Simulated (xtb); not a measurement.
# C$_{2}$H$_{8}$OSi$_{2}$: geometry relaxation (part 1 of 5)

C$_{2}$H$_{8}$OSi$_{2}$, SMILES OC1C[SiH2][SiH2]1, computed with GFN2-xTB (xtb 6.7.1).

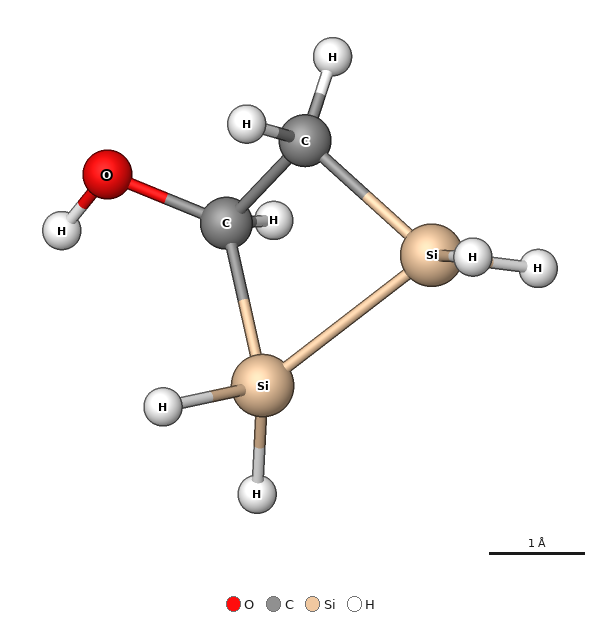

**Figure 1.** The starting structure (ball-and-stick view, seen at a tilt).

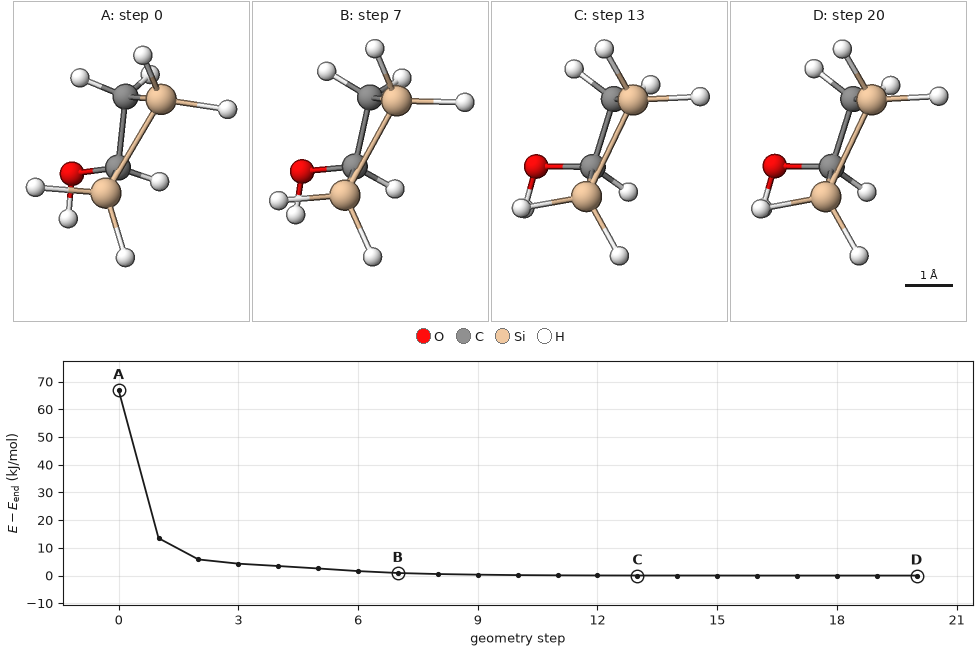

**Figure 2.** Frames of the relaxation (ball-and-stick view, seen at a tilt) above the curves, on which the letters mark them (steps are counted from 0).

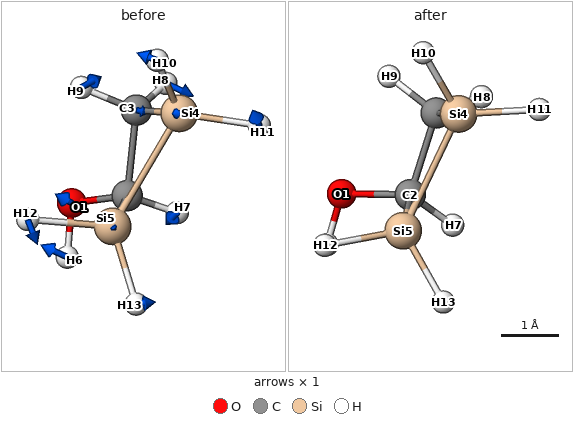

**Figure 3.** Before (left) and after (right) the relaxation, at one scale (ball-and-stick view, seen at a tilt). The blue arrows give the displacements, at true length. The energy falls by 66.9 kJ/mol in 20 geometry steps. The largest moves after the best rigid fit, 0.56 Å, are those of H6 and H8. Largest moves by element: H 0.56 Å, O 0.41 Å, C 0.24 Å, Si 0.18 Å. Distances before and after: C2–H7 0.986 → 1.101 Å, Si5–H12 1.560 → 1.467 Å, Si4–H10 1.401 → 1.467 Å, O1–C2 1.362 → 1.425 Å. Among the angles that change: Si4–Si5–H12 114.3° → 122.4°, Si4–Si5–H13 130.9° → 123.6°, Si5–Si4–H11 112.1° → 119.2°. (Atoms are counted from 1 in the order of the input.)

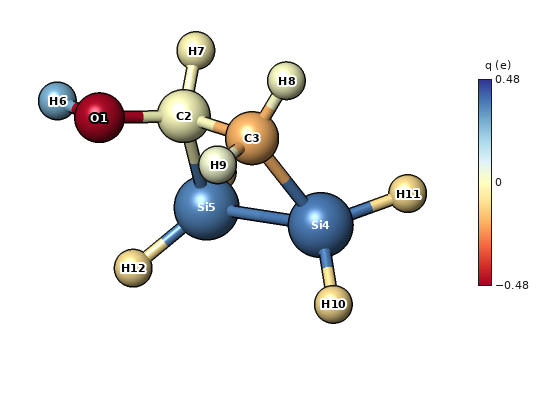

**Figure 4.** Mulliken charges, as the colour of each atom (ball-and-stick view, seen at a tilt; atoms are numbered from 1 in the order of the input). By element: O −0.46, C −0.17 to 0.00, Si +0.36 to +0.37 and H −0.10 to +0.27 e.

These pictures come from the run below.

Input file (struc.xyz)
```
13

O     -1.28535     0.96181    -1.48043
C     -0.82330     0.51271    -0.28081
C     -0.51020    -1.01246    -0.43727
Si     0.74755    -1.25953     0.93349
Si     0.95873     1.01126     0.39275
H     -1.43918     1.91840    -1.33796
H     -1.46114     0.56824     0.46909
H     -1.37597    -1.57597    -0.40677
H     -0.00826    -1.13170    -1.36867
H      1.83890    -2.10862     0.71023
H      0.23336    -1.45447     2.27106
H      1.88716     1.29605    -0.82767
H      0.94626     2.21033     1.24696
```

Launch command:
```bash
xtb struc.xyz -o vtight > out.txt 2> xtb.err
```

What the program printed
```
* xtb version 6.7.1
   ID    Z sym.   atoms
    1    8 O      1
    2    6 C      2, 3
    3   14 Si     4, 5
    4    1 H      6-13

           -------------------------------------------------
          |                Calculation Setup                |
           -------------------------------------------------

          program call               : xtb struc.xyz -o vtight
          coordinate file            : struc.xyz
          omp threads                :                     1

           -------------------------------------------------
          |                 G F N 2 - x T B                 |
           -------------------------------------------------

      * Hamiltonian:
        H0-scaling (s, p, d)           1.850000    2.230000    2.230000
        zeta-weighting                 0.500000
      * Dispersion:
        s8                             2.700000
        a1                             0.520000
        a2                             5.000000
        s9                             5.000000
      * Repulsion:
        kExp                           1.500000    1.000000
        rExp                           1.000000
      * Coulomb:
        alpha                          2.000000
        third order                    shell-resolved
        anisotropic                    true
        a3                             3.000000
        a5                             4.000000
        cn-shift                       1.200000
        cn-exp                         4.000000
        max-rad                        5.000000

          ...................................................
          :                      SETUP                      :
          :.................................................:
          :  # basis functions                  40          :
          :  # atomic orbitals                  38          :
          :  # shells                           20          :
          :  # electrons                        30          :
          :  max. iterations                   250          :
          :  Hamiltonian                  GFN2-xTB          :
          :  restarted?                      false          :
          :  GBSA solvation                  false          :
          :  PC potential                    false          :
          :  electronic temp.          300.0000000     K    :
          :  accuracy                    1.0000000          :
          :  -> integral cutoff          0.2500000E+02      :
          :  -> integral neglect         0.1000000E-07      :
          :  -> SCF convergence          0.1000000E-05 Eh   :
          :  -> wf. convergence          0.1000000E-03 e    :
          :  Broyden damping             0.4000000          :
          :  net charge                          0          :
          :  unpaired electrons                  0          :
          ...................................................

 iter      E             dE          RMSdq      gap      omega  full diag
   1    -15.9052105 -0.159052E+02  0.597E+00    3.86       0.0  T
   2    -15.9816266 -0.764161E-01  0.252E+00    3.24       1.0  T
   3    -15.9831843 -0.155772E-02  0.222E+00    3.55       1.0  T
   4    -15.9860728 -0.288853E-02  0.900E-01    3.49       1.0  T
   5    -15.9859622  0.110661E-03  0.429E-01    3.54       1.0  T
   6    -15.9861090 -0.146812E-03  0.261E-01    3.51       1.0  T
   7    -15.9862013 -0.923203E-04  0.749E-02    3.50       1.0  T
   8    -15.9862006  0.696568E-06  0.591E-02    3.50       1.0  T
   9    -15.9862052 -0.459052E-05  0.133E-02    3.50       2.1  T
  10    -15.9862053 -0.680733E-07  0.493E-03    3.50       5.6  T
  11    -15.9862053 -0.245426E-07  0.179E-03    3.50      15.5  T
  12    -15.9862053 -0.242193E-08  0.498E-04    3.50      55.7  T
  13    -15.9862053 -0.259881E-11  0.244E-04    3.50     113.5  T

   *** convergence criteria satisfied after 13 iterations ***

         #    Occupation            Energy/Eh            Energy/eV
      -------------------------------------------------------------
         1        2.0000           -0.7651897             -20.8219
       ...           ...                  ...                  ...
         9        2.0000           -0.4564273             -12.4200
        10        2.0000           -0.4342746             -11.8172
        11        2.0000           -0.4265564             -11.6072
        12        2.0000           -0.4170930             -11.3497
        13        2.0000           -0.4028267             -10.9615
        14        2.0000           -0.3615605              -9.8386
        15        2.0000           -0.3420421              -9.3074 (HOMO)
        16                         -0.2135174              -5.8101 (LUMO)
        17                         -0.1953177              -5.3149
        18                         -0.1831091              -4.9827
        19                         -0.1570582              -4.2738
        20                         -0.1419073              -3.8615
       ...                                ...                  ...
        38                          0.9902515              26.9461
      -------------------------------------------------------------
                  HL-Gap            0.1285247 Eh            3.4973 eV
             Fermi-level           -0.2777798 Eh           -7.5588 eV

 SCC (total)                   0 d,  0 h,  0 min,  0.024 sec
 SCC setup                      ...        0 min,  0.000 sec (  0.724%)
 Dispersion                     ...        0 min,  0.000 sec (  0.483%)
 classical contributions        ...        0 min,  0.000 sec (  0.144%)
 integral evaluation            ...        0 min,  0.003 sec ( 13.059%)
 iterations                     ...        0 min,  0.013 sec ( 52.705%)
 molecular gradient             ...        0 min,  0.008 sec ( 31.600%)
 printout                       ...        0 min,  0.000 sec (  1.175%)

         :::::::::::::::::::::::::::::::::::::::::::::::::::::
         ::                     SUMMARY                     ::
         :::::::::::::::::::::::::::::::::::::::::::::::::::::
         :: total energy             -15.801966674474 Eh    ::
         :: gradient norm              0.166524933409 Eh/a0 ::
         :: HOMO-LUMO gap              3.497335085682 eV    ::
         ::.................................................::
         :: SCC energy               -15.986191584365 Eh    ::
         :: -> isotropic ES            0.044264380805 Eh    ::
         :: -> anisotropic ES          0.000789195734 Eh    ::
         :: -> anisotropic XC          0.001862594704 Eh    ::
         :: -> dispersion             -0.008955446956 Eh    ::
         :: repulsion energy           0.184224909891 Eh    ::
         :: add. restraining           0.000000000000 Eh    ::
         :: total charge               0.000000000000 e     ::
         :::::::::::::::::::::::::::::::::::::::::::::::::::::

      -----------------------------------------------------------
     |                   =====================                   |
     |                        A N C O P T                        |
     |                   =====================                   |
     |               Approximate Normal Coordinate               |
     |                Rational Function Optimizer                |
      -----------------------------------------------------------
      -----------------------------------------------------------
     |                   =====================                   |
     |                        A N C O P T                        |
     |                   =====================                   |
     |               Approximate Normal Coordinate               |
     |                Rational Function Optimizer                |
      -----------------------------------------------------------

          ...................................................
          :                      SETUP                      :
          :.................................................:
          :   optimization level         verytight          :
          :   max. optcycles                   260          :
          :   ANC micro-cycles                  20          :
          :   degrees of freedom                33          :
          :.................................................:
          :   RF solver                   davidson          :
          :   write xtbopt.log                true          :
          :   linear?                        false          :
          :   energy convergence         0.1000000E-06 Eh   :
          :   grad. convergence          0.2000000E-03 Eh/α :
          :   maxmium RF displ.          1.0000000          :
          :   Hlow (freq-cutoff)         0.1000000E-01      :
          :   Hmax (freq-cutoff)         5.0000000          :
          :   S6 in model hess.         20.0000000          :
          ...................................................

generating ANC from exact Hessian ...
Using Lindh-Hessian (1995)
 Shifting diagonal of input Hessian by    7.7204521718669226E-003
 Lowest  eigenvalues of input Hessian
    0.000000    0.000000    0.000000    0.000000    0.000000    0.000000
    0.010000    0.010317    0.011990    0.012786    0.014868    0.017034
    0.021305    0.026055    0.032962    0.035086    0.038971    0.044802
 Highest eigenvalues
    0.898344    1.103807    1.178608    1.280380    1.340900    1.658463

........................................................................
.............................. CYCLE    1 ..............................
........................................................................

 iter      E             dE          RMSdq      gap      omega  full diag
   1    -15.9862053 -0.159862E+02  0.773E-05    3.50       0.0  T
   2    -15.9862053 -0.330580E-11  0.515E-05    3.50     538.7  T
   3    -15.9862053  0.185452E-11  0.373E-05    3.50     743.5  T
     SCC iter.                  ...        0 min,  0.004 sec
     gradient                   ...        0 min,  0.008 sec
 * total energy  :   -15.8019667 Eh     change       -0.1238423E-09 Eh
   gradient norm :     0.1665245 Eh/α   predicted     0.0000000E+00 (-100.00%)
   displ. norm   :     0.2951531 α      lambda       -0.3260852E-01
   maximum displ.:     0.1517411 α      in ANC's #19, #32, #21, ...

........................................................................
.............................. CYCLE    2 ..............................
........................................................................
```

Run time: the xtb run behind this (13 atoms in its input) needed 0.55 s (wall time) on one thread of Intel Xeon at 2.5 GHz (Skylake/Cascade Lake). The host was shared with other jobs, which can slow a run.
